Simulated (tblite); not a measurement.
# Single-point calculation of C4H12N2O2W

- system: C4H12N2O2W (W(NMe)2(OMe)2)
- method: GFN2-xTB, R-SCC, GB solvent (tblite 0.8.0)

The geometry comes from this level: GFN2-xTB.

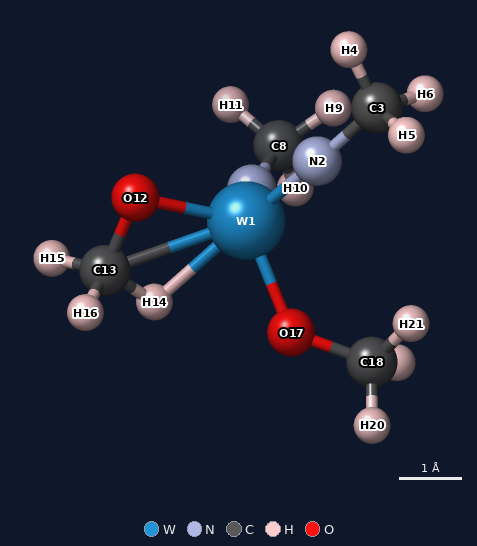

Fig. 1: The structure (ball-and-stick view, seen at a tilt; atoms are numbered from 1 in the order of the input). Sticks mark near contacts.

## Input file (job.py)
```python
# GFN2-xTB single point with ASE
import json
import numpy as np
from ase.io import read
from tblite.ase import TBLite
from ase.units import Hartree
from ase.units import Debye

atoms = read("geom.xyz")
start = atoms.get_positions()

atoms.calc = TBLite(method="GFN2-xTB", accuracy=0.01, solvation=("gb", 2.38, "still"))
print(f"Energy: {atoms.get_potential_energy() / Hartree:.6f} Eh")
print(f"Dipole: {np.linalg.norm(atoms.get_dipole_moment()) / Debye:.4f} D")
for a, q in zip(atoms, atoms.get_charges()):
    print(f"{a.symbol}{a.index + 1} {q:+.4f}")
json.dump(dict(energy=atoms.get_potential_energy(), forces=atoms.get_forces().tolist(), dipole=atoms.get_dipole_moment().tolist(), charges=atoms.get_charges().tolist(),
               symbols=atoms.get_chemical_symbols(), start=start.tolist(), final=atoms.positions.tolist()), open("results.json", "w"))
```

## File geom.xyz
```
21

W     -0.406000     0.426030    -0.140150
N     -0.195250     0.271700     1.622820
C      0.201190     0.166130     2.978810
H      0.232660     1.157190     3.449140
H     -0.503150    -0.452690     3.552440
H      1.202180    -0.282160     3.059530
N      1.213760     0.637970    -0.906030
C      2.626450     0.751270    -1.005570
H      3.101390     0.523990    -0.037280
H      3.026560     0.056300    -1.756130
H      2.919670     1.767210    -1.302750
O     -1.514350     2.032730    -0.457840
C     -1.888980     1.571240    -1.710690
H     -1.322110     0.607610    -1.958140
H     -1.638510     2.314460    -2.489410
H     -2.976910     1.371510    -1.748760
O     -1.092400    -1.342020    -0.664640
C     -0.802840    -2.632230    -0.209800
H      0.150960    -2.979470    -0.638910
H     -1.602770    -3.317790    -0.527650
H     -0.731530    -2.648960     0.890990
```

Machine: 1 thread of Intel Xeon (Granite Rapids), 16 GiB of memory available, shared host.

Launch command:
```bash
python job.py
```

## Output
```
------------------------------------------------------------
  cycle        total energy    energy error   density error
------------------------------------------------------------
      1     -29.92346507233  -3.0204805E+01   3.3924773E-01
      2     -20.23835729976   9.6851078E+00   9.6964206E-01
      3     -30.91411127567  -1.0675754E+01   3.0936105E-01
      4     -30.19853368503   7.1557759E-01   2.8130621E-01
      5     -30.97274796401  -7.7421428E-01   1.4260050E-01
      6     -31.12269246180  -1.4994450E-01   4.3602327E-02
      7     -31.09598378112   2.6708681E-02   6.4633112E-02
      8     -31.12349760574  -2.7513825E-02   3.4412190E-02
      9     -31.12189918807   1.5984177E-03   2.2962214E-02
     10     -31.12558872747  -3.6895394E-03   2.1243038E-02
     11     -31.12401399880   1.5747287E-03   1.3811118E-02
     12     -31.12458761585  -5.7361705E-04   1.1441307E-02
     13     -31.12470053084  -1.1291499E-04   9.3700139E-03
     14     -31.12689153744  -2.1910066E-03   2.6497742E-03
     15     -31.12693922595  -4.7688513E-05   9.8273734E-04
     16     -31.12694951098  -1.0285031E-05   3.4101712E-04
     17     -31.12695080456  -1.2935748E-06   1.0655070E-04
     18     -31.12695093695  -1.3239730E-07   3.4961955E-05
     19     -31.12695094846  -1.1504856E-08   9.1552259E-06
     20     -31.12695094896  -5.0316729E-10   2.0143584E-06
     21     -31.12695094898  -1.9728219E-11   9.3031027E-07
     22     -31.12695094899  -4.0785153E-12   1.5246654E-07
------------------------------------------------------------

 total:                                   0.027 sec
Energy: -31.126951 Eh
Dipole: 3.3857 D
W1 +0.6629
N2 -0.3429
C3 -0.0043
H4 +0.0545
H5 +0.0446
H6 +0.0539
N7 -0.3661
C8 -0.0025
H9 +0.0576
H10 +0.0463
H11 +0.0470
O12 -0.3958
C13 +0.0878
H14 +0.1097
H15 +0.0582
H16 +0.0563
O17 -0.3972
C18 +0.0582
H19 +0.0584
H20 +0.0496
H21 +0.0639
```

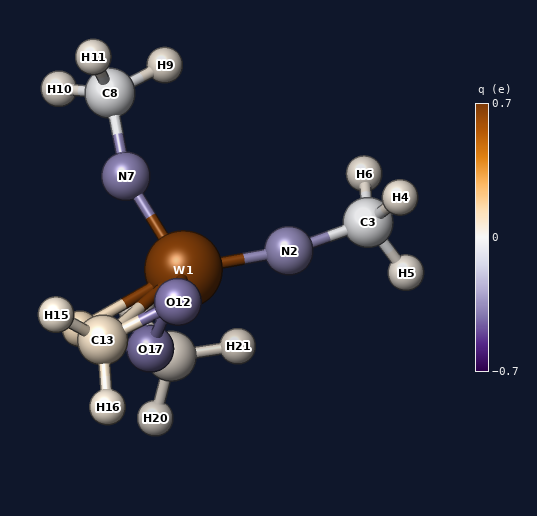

Fig. 2: Mulliken charges, as the colour of each atom (ball-and-stick view, seen at a tilt; atoms are numbered from 1 in the order of the input). By element: W +0.66, N −0.37 to −0.34, C 0.00 to +0.09, H +0.04 to +0.11 and O −0.40 e.

## Summary

| quantity | value |
| --- | --- |
| outcome | converged |
| total energy | −31.126951 hartree |
| largest force | 0.101 eV/Å |
| dipole moment | 3.39 D |
| wall time | 0.81 s |
| peak memory | 0.087 GiB |

## Notes

Settings chosen away from the usual ones: accuracy.
